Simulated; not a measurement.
LaBrCl: single-point calculation

System: LaBrCl (slab, 3 atoms in the cell).
Method: DFT, PBE, dispersion d3bj, plane waves, norm-conserving potentials.

The run did not end well.

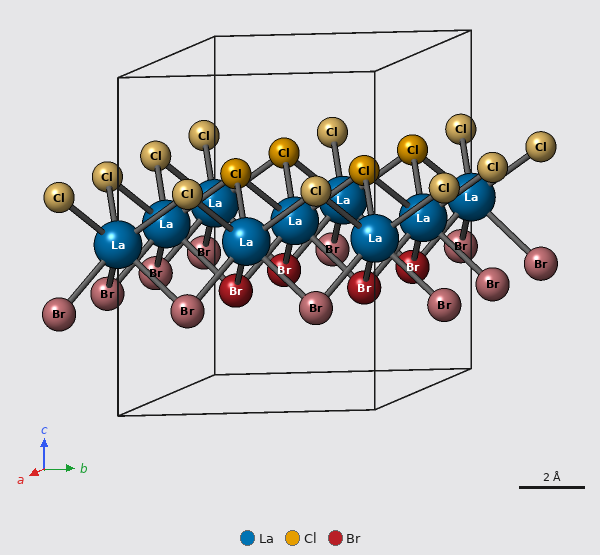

**Figure 1.** The structure (ball-and-stick view of the 2 × 2 repeat of the cell, with the vacuum cut short, seen slightly off an axis; neighbours outside the cell are drawn fainter). Near neighbours in the crystal (not all of them lie inside the picture): La has 3 Br at 3.04 Å and 3 Cl at 2.91 Å; Cl has 3 La at 2.91 Å; Br has 3 La at 3.04 Å.

**The input**
```yaml
crystal:
  lattice:
    - [4.0395347197, 0.0, 0.0]
    - [-2.0197673598, 3.4983396867, 0.0]
    - [0.0, 0.0, 32.0]
  atoms:
    - { symbol: La, position: [0.0, 0.0, 0.5022251052], spin: 0.36 }
    - { symbol: Cl, position: [0.3333333333, 0.6666666667, 0.5566547632] }
    - { symbol: Br, position: [0.3333333333, 0.6666666667, 0.4411201316] }
  periodic: [true, true, false]
kpoints:
  mp_grid: { grid: [9, 9, 1] }
hamiltonian:
  xc: pbe
  dispersion: d3bj
  pseudopotentials: { kind: nc }
scf:
  occupations: { method: gaussian, width: 0.02 }
  lower_state_search: "off"
output:
  forces: true
  eigenvalues: true
  stress: true
magnetization:
  spin_polarized: true
efield:
  axis: 3
  amplitude: 0.35
```

Run on 4 threads of INTEL XEON PLATINUM @ 2.30GHz (Emerald Rapids), 24 GiB of memory available, shared host.

Launched with:
```bash
dft run input.yaml --threads 4 --pin off --max-ram 10240MiB --backend cpu --events-out ev --progress --plain --runs-dir out
```

**Log**
```
Engine: dft, x86_64-unknown-linux-gnu
Pseudopotentials: kind: nc
Pseudopotential: La, nc, valence charge 11, recommended cutoff 1496.626244 eV (normal), La.nc.paw
Pseudopotential: Cl, nc, valence charge 7, recommended cutoff 789.130201 eV (normal), Cl.nc.paw (PseudoDojo's, or run here from an input of PseudoDojo's: the run reads no file of this project's for it)
Pseudopotential: Br, nc, valence charge 7, recommended cutoff 625.861884 eV (normal), Br.nc.paw
Functional definition: PBE
  parameter kappa = 0.804
  parameter beta = 0.06672455060314922
  exchange = pbe_x(kappa = kappa, mu = beta*pi^2/3)
  correlation = pbe_c(beta = beta)
Crystal: 3 atoms, lattice volume = 452.213 Å³
Basis set: ecut = 1496.626244 eV, 59463 PW (Γ), exchange–correlation on 108×108×810 points (8 copies of the dense FFT grid, shifted against one another)
Bands: 17, of which v1, the nominal top of the filled ones, is band 13 counted from 1 (12 counted from 0)
Symmetry: 6 space group operations
k-points: 12 of 81 (time reversal used)
Non-local potential: La, projectors of the file, l = 0: 2, l = 1: 2, l = 2: 2, l = 3: 2
Non-local potential: Cl, projectors of the file, l = 0: 2, l = 1: 2, l = 2: 2
Non-local potential: Br, projectors of the file, l = 0: 2, l = 1: 2, l = 2: 2
Initial density: superposition of atomic densities (neutral atoms: chi_scale 0, normalization atom, screened)
Starting moments: Σ|m| = 0.36 μB on 1 of 3 sites
Initial wavefunctions: pseudopotential atomic-orbital guess
Functional: x = pbe(κ = 0.804, μ = 0.2195149727645171), c = pbe(β = 0.06672455060314922)
SCF iter   1: F=—  HF=-1940.470620 eV  |F-HF|=—  |Δ(HF+E_count)|=         —  Δρ=5.69e-3 (↑5.69e-3 ↓5.25e-3)  dr2=1.24e0  dr2_m=1.39e-2  M=0.490 μB ∫|m|=0.490 μB  β_m=0.30  ethr=3.10e-3  p=0.168 e·Å  V_vac-E_F(+/−)=7.57/3.63 eV  ⟨swp⟩=44.2  Hψ=10645  notcnv=0
efield: sawtooth ramp at fractional position 0.7801 (placed from the atoms, in the widest stretch of the axis that holds none; the zero of the levels goes with the place), width 0.4375; the density the first Hamiltonian is built on has a dipole p = 0.168 e·Å; `efield.dipole_correction` is off, so that where the cell repeats along the axis the dipole's images put a field D = 6.73e-2 V/Å through it; the planar-averaged density in the ramp window peaks in size at 6.0e-4 e/Å³
preconditioner: auto → LDOS  [metal: Δε(μ)=0.015 eV  Ē_g=5.103 eV  σ=0.020 eV  W_gap=0.41  n_scr=16 (ndim 8)  ℏωp=6.3 eV  f_vac=0.757  D(μ)=9.81/eV (n_scr^D=74)]
spin=Collinear: LDOS preconditioning applied to the charge; magnetization (m = ρ↑ − ρ↓) channel mixes plain (no charge-response kernel on spin).
SCF iter   2: F=—  HF=-1940.369931 eV  |F-HF|=—  |Δ(HF+E_count)|=   1.01e-1  Δρ=5.87e-3 (↑5.87e-3 ↓4.27e-3)  dr2=8.59e-1  dr2_m=3.67e-2  M=0.936 μB ∫|m|=0.936 μB  β_m=1.00  ethr=3.10e-3  p=0.164 e·Å  V_vac-E_F(+/−)=7.22/3.23 eV  ⟨swp⟩=1.9  Hψ=641  notcnv=0  defer=2
preconditioner: auto → none  [insulator: Δε(μ)=0.028 eV  Ē_g=5.171 eV  σ=0.020 eV  W_gap=0.58  n_scr=16 (ndim 8)  ℏωp=6.3 eV  f_vac=0.759  D(μ)=3.85/eV (n_scr^D=12)  ε∞_Penn≈2.5]
SCF iter   3: F=—  HF=-1940.371461 eV  |F-HF|=—  |Δ(HF+E_count)|=   1.53e-3  Δρ=3.37e-3 (↑3.37e-3 ↓2.06e-3)  dr2=1.78e-1  dr2_m=6.87e-3  M=1.000 μB ∫|m|=1.006 μB  β_m=0.30  ethr=3.10e-3  p=0.123 e·Å  V_vac-E_F(+/−)=5.60/1.10 eV  ⟨swp⟩=5.8  Hψ=1304  notcnv=0  defer=8
SCF iter   4: F=—  HF=-1940.367602 eV  |F-HF|=—  |Δ(HF+E_count)|=   3.86e-3  Δρ=1.70e-3 (↑1.70e-3 ↓8.96e-4)  dr2=1.75e-2  dr2_m=2.80e-3  M=1.000 μB ∫|m|=1.009 μB  β_m=0.30  ethr=7.14e-4  p=0.138 e·Å  V_vac-E_F(+/−)=5.97/1.66 eV  ⟨swp⟩=5.1  Hψ=1133  notcnv=0  defer=15
SCF iter   5: F=—  HF=-1940.383065 eV  |F-HF|=—  |Δ(HF+E_count)|=   1.55e-2  Δρ=8.77e-4 (↑8.10e-4 ↓8.77e-4)  dr2=1.70e-2  dr2_m=9.91e-4  M=1.000 μB ∫|m|=1.011 μB  β_m=1.00  ethr=6.98e-5  p=0.125 e·Å  V_vac-E_F(+/−)=6.14/1.66 eV  ⟨swp⟩=7.2  Hψ=1426  notcnv=0  defer=24
SCF iter   6: F=—  HF=-1940.392164 eV  |F-HF|=—  |Δ(HF+E_count)|=   9.10e-3  Δρ=4.66e-4 (↑3.60e-4 ↓4.66e-4)  dr2=4.28e-3  dr2_m=6.80e-5  M=1.000 μB ∫|m|=1.014 μB  β_m=0.30  ethr=6.79e-5  p=0.136 e·Å  V_vac-E_F(+/−)=6.00/1.66 eV  ⟨swp⟩=5.2  Hψ=984  notcnv=0  defer=16
SCF iter   7: F=—  HF=-1940.390634 eV  |F-HF|=—  |Δ(HF+E_count)|=   1.53e-3  Δρ=2.18e-4 (↑2.18e-4 ↓1.76e-4)  dr2=1.42e-4  dr2_m=1.10e-4  M=1.000 μB ∫|m|=1.014 μB  β_m=0.30  ethr=1.71e-5  p=0.136 e·Å  V_vac-E_F(+/−)=5.95/1.61 eV  ⟨swp⟩=4.5  Hψ=1037  notcnv=0  defer=18
SCF iter   8: F=—  HF=-1940.391176 eV  |F-HF|=—  |Δ(HF+E_count)|=   5.42e-4  Δρ=1.49e-4 (↑1.49e-4 ↓1.14e-4)  dr2=3.24e-5  dr2_m=6.60e-5  M=1.000 μB ∫|m|=1.014 μB  β_m=0.30  ethr=5.68e-7  p=0.136 e·Å  V_vac-E_F(+/−)=5.94/1.61 eV  ⟨swp⟩=4.5  Hψ=1165  notcnv=0  defer=17
SCF iter   9: F=—  HF=-1940.391375 eV  |F-HF|=—  |Δ(HF+E_count)|=   1.99e-4  Δρ=1.09e-4 (↑1.09e-4 ↓8.34e-5)  dr2=6.98e-6  dr2_m=3.68e-5  M=1.000 μB ∫|m|=1.015 μB  β_m=0.30  ethr=1.29e-7  p=0.136 e·Å  V_vac-E_F(+/−)=5.95/1.61 eV  ⟨swp⟩=3.8  Hψ=921  notcnv=0  defer=16
SCF iter  10: F=—  HF=-1940.391443 eV  |F-HF|=—  |Δ(HF+E_count)|=   6.88e-5  Δρ=7.56e-5 (↑7.56e-5 ↓6.44e-5)  dr2=8.63e-7  dr2_m=2.01e-5  M=1.000 μB ∫|m|=1.015 μB  β_m=0.30  ethr=2.79e-8  p=0.136 e·Å  V_vac-E_F(+/−)=5.95/1.61 eV  ⟨swp⟩=3.8  Hψ=967  notcnv=0  defer=16
SCF iter  11: F=—  HF=-1940.391480 eV  |F-HF|=—  |Δ(HF+E_count)|=   3.62e-5  Δρ=5.46e-5 (↑5.46e-5 ↓4.93e-5)  dr2=3.34e-7  dr2_m=1.11e-5  M=1.000 μB ∫|m|=1.015 μB  β_m=0.30  ethr=3.45e-9  p=0.136 e·Å  V_vac-E_F(+/−)=5.95/1.62 eV  ⟨swp⟩=4.5  Hψ=1122  notcnv=0  defer=14
Mixer restart at iter 11: flushing history
spin-set hold released at iteration 11 (site moments contracting): the magnetisation degrees of freedom join the quasi-Newton model from the next iteration; the mixer history was flushed
SCF iter  12: F=—  HF=-1940.391496 eV  |F-HF|=—  |Δ(HF+E_count)|=   1.66e-5  Δρ=4.32e-5 (↑4.32e-5 ↓3.58e-5)  dr2=2.20e-7  dr2_m=6.44e-6  M=1.000 μB ∫|m|=1.015 μB  β_m=0.65  ethr=1.34e-9  p=0.136 e·Å  V_vac-E_F(+/−)=5.95/1.62 eV  ⟨swp⟩=4.3  Hψ=1026  notcnv=0  defer=14
SCF iter  13: F=—  HF=-1940.391516 eV  |F-HF|=—  |Δ(HF+E_count)|=   1.95e-5  Δρ=4.57e-6 (↑4.57e-6 ↓3.33e-6)  dr2=4.90e-7  dr2_m=1.47e-8  M=1.000 μB ∫|m|=1.015 μB  β_m=0.56  ethr=8.82e-10  p=0.136 e·Å  V_vac-E_F(+/−)=5.96/1.62 eV  ⟨swp⟩=5.5  Hψ=1405  notcnv=0  defer=12
SCF iter  14: F=—  HF=-1940.391516 eV  |F-HF|=—  |Δ(HF+E_count)|=   9.36e-8  Δρ=2.23e-6 (↑2.23e-6 ↓1.83e-6)  dr2=2.42e-7  dr2_m=6.79e-9  M=1.000 μB ∫|m|=1.015 μB  β_m=0.45  ethr=8.82e-10  p=0.136 e·Å  V_vac-E_F(+/−)=5.96/1.62 eV  ⟨swp⟩=4.0  Hψ=1040  notcnv=0  defer=12
iter 15 did not close the SCF: its close was put off for a magnetic moment that had not settled (scf_convergence_deferred on its scf_iter line)
SCF iter  15: F=-1940.391516 eV  HF=-1940.391516 eV  |F-HF|=3.38e-9  |Δ(HF+E_count)|=   3.54e-8  Δρ=1.38e-6 (↑1.38e-6 ↓1.26e-6)  dr2=6.68e-9  dr2_m=3.83e-9  M=1.000 μB ∫|m|=1.015 μB  β_m=0.50  ethr=4.00e-10  p=0.136 e·Å  V_vac-E_F(+/−)=5.96/1.62 eV  ⟨swp⟩=40.6  Hψ=4903  notcnv=0
```

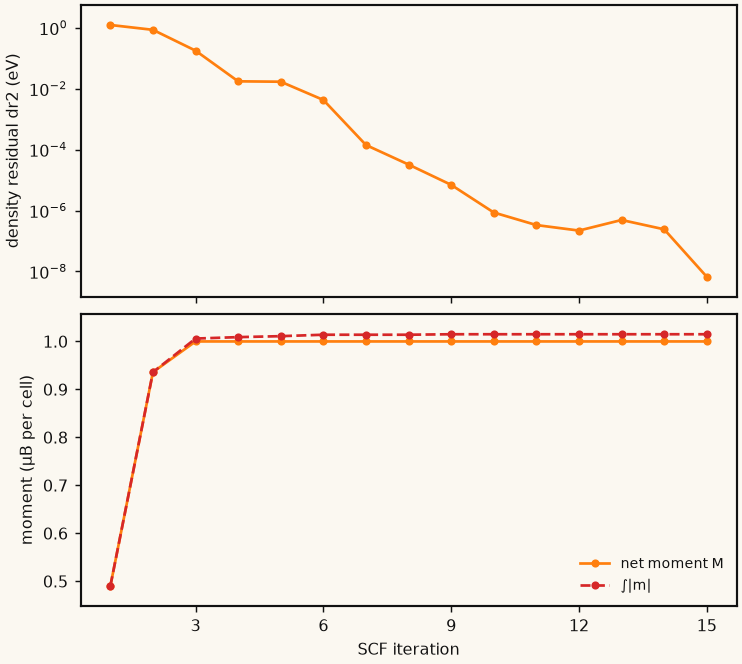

**Figure 2.** Convergence of the self-consistent field: density residual dr2 and magnetic moment against the SCF iteration. The run ended after 15 iterations. The net moment goes from 0.5 to 1.0 μB per cell.

```
Error: SIGTERM received: cancelled by the caller after 15 completed SCF iterations
```

**What the run reported**

- outcome: stopped at the time limit
- wall time: 51 s (CPU time 3.2 min)
- peak memory: 3 GiB

**What went wrong**

Settings chosen away from the usual ones: hamiltonian.pseudopotentials set to {"kind": "nc"}; basis.ecutwfc removed. The run was cut off by its time limit, so the output is incomplete.
